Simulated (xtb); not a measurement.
# C4H12N2S2W (WS2(NMe2)2) at GFN2-xTB (ALPB ch2cl2, surface grid normal)

Aim: a structure relaxation of C4H12N2S2W (WS2(NMe2)2). 

The calculation is run with xtb 6.7.1.

2 further runs of the same task are left out: 2 set aside as unsound or not needed.

## (1) The molecule

C4H12N2S2W has 21 atoms, charge 0, and is taken as a singlet. As SMILES, `C[N](C)[W](=[S])(=[S])[N](C)C`. The shape was relaxed beforehand at GFN2-xTB. This is one conformer, not always the lowest. The run starts from this shape.

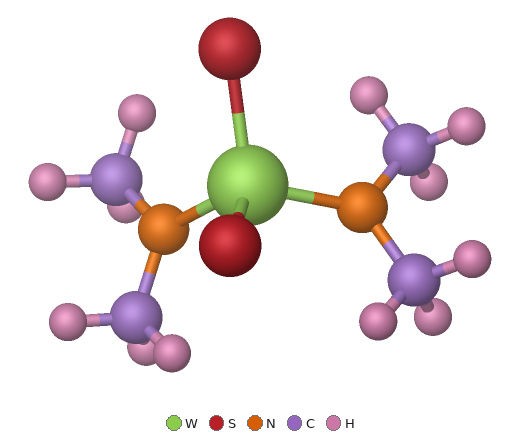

Viewed from a chosen angle; tungsten green, sulfur red, nitrogen orange, carbon purple, hydrogen pink.

## (2) A structure relaxation at GFN2-xTB (ALPB ch2cl2, surface grid normal)

Contents of xcontrol:

```
$gbsa
   gbsagrid=normal
$end
```

Contents of mol.coord:

```
$coord
      1.899930645699      0.009977753938      1.301813429993  w
      1.974612622144      0.057712235846      5.435305868694  s
      5.824135916097     -0.010865925217      0.011508432099  s
      0.179807440758      3.027190073561      0.080521230170  n
      0.960283227490      4.574894666890     -2.051316605543  c
     -1.994851588939      4.119281698243      1.357843809589  c
     -0.563062796093      4.718816208542     -3.457594095705  h
      2.625698861123      3.736725541574     -2.952602583422  h
      1.435738320446      6.498881526156     -1.427102272056  h
     -2.524995355941      2.937503671686      2.976148570934  h
     -1.562274381751      6.032704988472      2.043077399639  h
     -3.617956254641      4.254661677811      0.066593948632  h
      0.179032653047     -3.024412176157      0.126271499647  n
      0.758271504767     -4.282913083374     -2.247791430720  c
     -1.704721937025     -4.422658330290      1.556454025287  c
      1.478011493854     -6.202326805418     -1.907924187206  h
      2.195597195158     -3.205391247113     -3.280980292098  h
     -0.942236343000     -4.439023358530     -3.432593019076  h
     -2.059555811446     -3.473826843116      3.363032200429  h
     -3.491174528940     -4.549345569685      0.502175820358  h
     -1.050309780067     -6.357624498340      1.937158250354  h
$end
```

Run with:

```console
xtb mol.coord --input xcontrol --alpb ch2cl2 -o -P 1 > mol.out
```

Standard output:

```text
* xtb version 6.7.1
[...]
      * Solvation model:               ALPB
        Solvent                        ch2cl2
[...]
        Solvent mass                       8.4930E+01 g/mol
[...]
          :  # basis functions                  66          :
[...]
          :  # electrons                        56          :
[...]
          :  Hamiltonian                  GFN2-xTB          :
[...]
          :  net charge                          0          :
          :  unpaired electrons                  0          :
[...]
   *** convergence criteria satisfied after 24 iterations ***
[...]
   *** GEOMETRY OPTIMIZATION CONVERGED AFTER 18 ITERATIONS ***
[...]
   *** convergence criteria satisfied after 4 iterations ***
[...]
         ::                     SUMMARY                     ::
         :::::::::::::::::::::::::::::::::::::::::::::::::::::
         :: total energy             -29.608276109644 Eh    ::
         :: total w/o Gsasa/hb       -29.594237125927 Eh    ::
         :: gradient norm              0.000190896801 Eh/a0 ::
         :: HOMO-LUMO gap              1.720760411802 eV    ::
         ::.................................................::
         :: SCC energy               -29.891832800788 Eh    ::
         :: -> isotropic ES            0.033300668397 Eh    ::
         :: -> anisotropic ES         -0.000728535760 Eh    ::
         :: -> anisotropic XC          0.015173585636 Eh    ::
         :: -> dispersion             -0.020741069554 Eh    ::
         :: -> Gsolv                  -0.030033973372 Eh    ::
         ::    -> Gelec               -0.015994989655 Eh    ::
         ::    -> Gsasa               -0.018187681078 Eh    ::
         ::    -> Ghb                  0.000000000000 Eh    ::
         ::    -> Gshift               0.004148697361 Eh    ::
[...]
        28        2.0000           -0.3714058             -10.1065 (HOMO)
        29                         -0.3081690              -8.3857 (LUMO)
[...]
     #   Z          covCN         q      C6AA      α(0)
     1  74 w        3.940     0.553   457.653    47.183
     2  16 s        0.947    -0.462   159.599    21.368
     3  16 s        0.947    -0.458   159.414    21.355
     4   7 n        2.695    -0.210    25.581     7.512
     5   6 c        3.743    -0.027    21.129     6.558
     6   6 c        3.784    -0.028    21.087     6.541
     7   1 h        0.923     0.069     2.098     2.265
     8   1 h        0.924     0.086     1.920     2.167
     9   1 h        0.923     0.065     2.142     2.289
    10   1 h        0.923     0.091     1.868     2.138
    11   1 h        0.923     0.067     2.114     2.274
    12   1 h        0.923     0.071     2.074     2.252
    13   7 n        2.695    -0.210    25.580     7.512
    14   6 c        3.773    -0.027    21.091     6.544
[...]
          | TOTAL ENERGY              -29.608276109644 Eh   |
          | GRADIENT NORM               0.000190896801 Eh/α |
          | HOMO-LUMO GAP               1.720760411802 eV   |
           -------------------------------------------------
[...]
```

Standard error:

```text
normal termination of xtb
```

It took 1.1 s on 1 thread of Intel Xeon at 2.50GHz (Skylake/Cascade Lake), shared host.

The path in brief:

```csv
step,energy from the first frame kept (eV)
0,0.0000
1,-0.0014
2,-0.0093
3,-0.0117
4,-0.0137
5,-0.0147
6,-0.0153
7,-0.0157
8,-0.0160
9,-0.0164
10,-0.0175
11,-0.0181
12,-0.0185
13,-0.0188
14,-0.0190
15,-0.0192
16,-0.0194
17,-0.0195
```

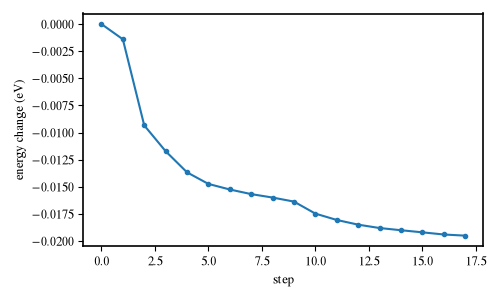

Energy along the run.

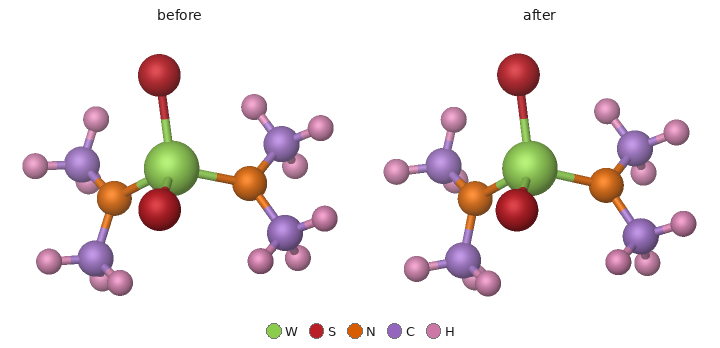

Before and after, at one scale.

After the run. Some bond lengths: W1–S2 2.200 Å, W1–S3 2.197 Å, W1–N4 1.934 Å, N4–C5 1.455 Å, N4–C6 1.457 Å, W1–N13 1.933 Å, N13–C14 1.457 Å, N13–C15 1.456 Å, C5–H7 1.098 Å, C5–H8 1.097 Å, C5–H9 1.098 Å, C6–H10 1.099 Å, C6–H11 1.099 Å, C6–H12 1.098 Å, C14–H16 1.099 Å, C14–H17 1.099 Å. Some angles: S2–W1–S3 107.5°, S2–W1–N4 110.1°, S2–W1–N13 110.7°, S3–W1–N4 111.2°, S3–W1–N13 110.8°, N4–W1–N13 106.6°, W1–N4–C5 127.0°, W1–N4–C6 121.1°, C5–N4–C6 111.9°, W1–N13–C14 122.4°.

## (3) What came out

At GFN2-xTB (ALPB ch2cl2, surface grid normal):

| quantity | value |
| --- | --- |
| total energy at the end | -29.60828 Eh |
| dipole moment | 10.21 D |
| HOMO energy | -10.11 eV |
| LUMO energy | -8.39 eV |
| HOMO–LUMO gap | 1.72 eV |
| dispersion energy | -54.46 kJ/mol |
| solvent term in the energy | -78.9 kJ/mol |
| mean polarisability (D4 model) | 157.9 bohr³ |

In words: At the final geometry: Some bond lengths: W1–S2 2.200 Å, W1–S3 2.197 Å, W1–N4 1.934 Å, N4–C5 1.455 Å, N4–C6 1.457 Å, W1–N13 1.933 Å, N13–C14 1.457 Å, N13–C15 1.456 Å, C5–H7 1.098 Å, C5–H8 1.097 Å, C5–H9 1.098 Å, C6–H10 1.099 Å, C6–H11 1.099 Å, C6–H12 1.098 Å, C14–H16 1.099 Å, C14–H17 1.099 Å. Some angles: S2–W1–S3 107.5°, S2–W1–N4 110.1°, S2–W1–N13 110.7°, S3–W1–N4 111.2°, S3–W1–N13 110.8°, N4–W1–N13 106.6°, W1–N4–C5 127.0°, W1–N4–C6 121.1°, C5–N4–C6 111.9°, W1–N13–C14 122.4°. The optimisation took 18 steps and changed the energy by -0.020 eV. Mulliken charges run from -0.46 on S2 to +0.55 on W1.
